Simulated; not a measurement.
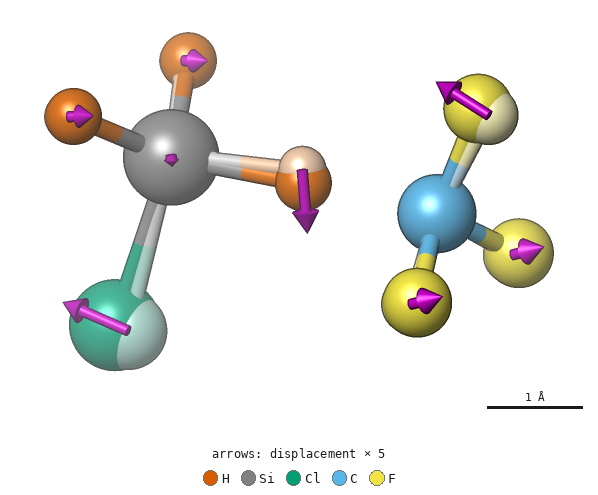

A saddle-point search of CH3ClF3Si (multiplicity 2). The starting structure is drawn faded, the final one solid; purple arrows show the displacements, magnified 5 times. The two geometries are superimposed by the best rigid fit.

The picture is a ball-and-stick view, seen at a tilt.

The reaction that was planned forms H1–C4 and breaks H1–Si2 (atoms numbered from 1 in input order).

The calculation used UKS PBE0-D4/def2-TZVP.

What happened in the run?

Answer. The atom that moves furthest after the best rigid fit is the Cl atom (0.17 Å). Largest moves by element: Cl 0.17 Å, F 0.14 Å, H 0.14 Å, Si 0.03 Å, C 0.01 Å. Among the contacts that change: C–H 1.652 → 1.621 Å, Cl–Si 2.067 → 2.051 Å, H–Si 1.591 → 1.601 Å, H–Si 1.491 → 1.483 Å. The search converged after 15 steps with a largest force component of 0.0047 eV/Å and a curvature of −4.56 eV/Å² along the mode that it followed.

Run time: the run behind this (9 atoms in its input) took 85 s of wall time on one NVIDIA H100 GPU, with 2 threads (processor not recorded). The GPU was shared, so the time is rough. The program was a development build.
